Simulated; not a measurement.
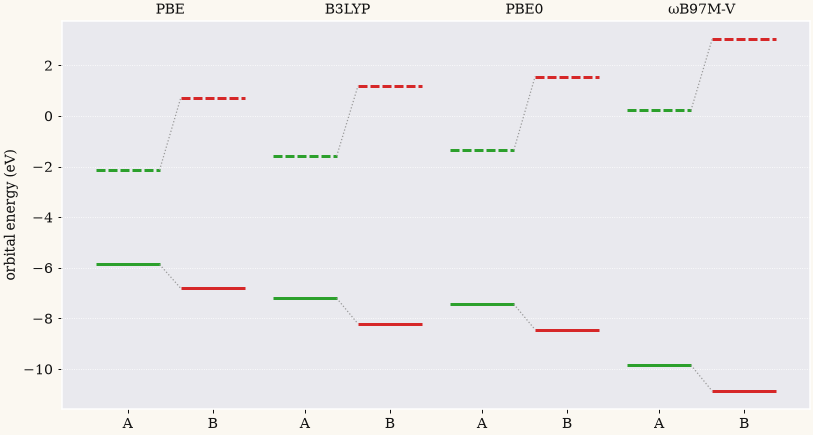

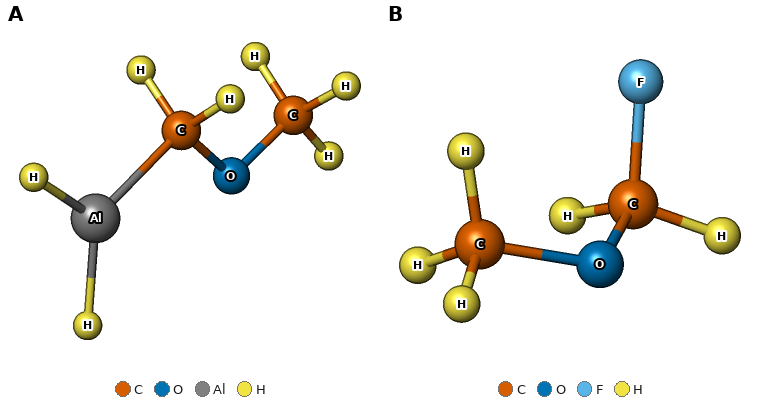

One change: A, C₂H₇AlO (SMILES CO[CH2][AlH2]), becomes B, C₂H₅FO (SMILES COCF). AlH₂ on C is replaced by F. HOMO (solid) and LUMO (dashed) computed in def2-TZVPP at PBE0-D4/def2-TZVP geometries, both minima by their frequencies, gas phase. Empty levels above zero depend strongly on the basis.

**What does the change do to HOMO and LUMO?**

PBE: the HOMO falls by 0.95 eV, the LUMO rises by 2.86 eV, and the separation goes from 3.73 to 7.54 eV. B3LYP: the HOMO falls by 1.01 eV, the LUMO rises by 2.77 eV, and the separation goes from 5.62 to 9.40 eV. PBE0: the HOMO falls by 1.01 eV, the LUMO rises by 2.91 eV, and the separation goes from 6.09 to 10.00 eV. ωB97M-V: the HOMO falls by 1.03 eV, the LUMO rises by 2.82 eV, and the separation goes from 10.06 to 13.91 eV.

**Do the functionals agree on the effect?**

They agree on the direction for both levels; the HOMO shift lies between −1.03 and −0.95 eV and the LUMO shift between 2.77 and 2.91 eV, while the separations themselves differ by up to 6.4 eV between functionals.

Caveats: one conformer of each flexible molecule.
